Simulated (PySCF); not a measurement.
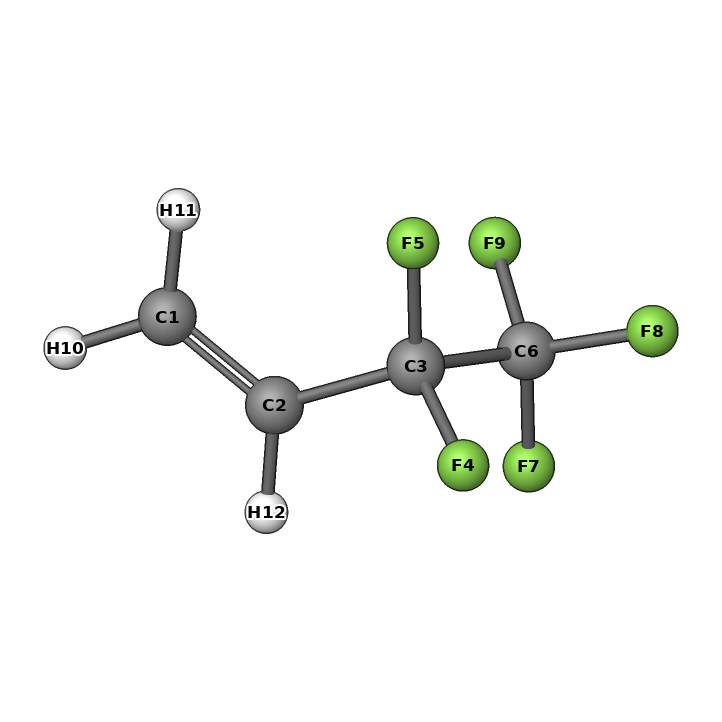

The questions are on ESP-fitted charges. The geometry was computed by an optimisation with PBE0-D3(BJ)/def2-SVP. No frequency run is at hand to confirm it as a minimum. Method: PBE0/pcSseg-1, gas phase (PySCF 2.14.0).

List the ESP-fitted charges.

```
atom  value (e)
  C1      −0.35
  C2      −0.14
  C3       0.30
  F4      −0.17
  F5      −0.15
  C6       0.36
  F7      −0.14
  F8      −0.12
  F9      −0.14
 H10       0.19
 H11       0.19
 H12       0.15
```

The PBE0/pcSseg-1 NMR shielding run behind this (12 atoms in its input) took 17 s of wall time on one thread (processor not recorded).
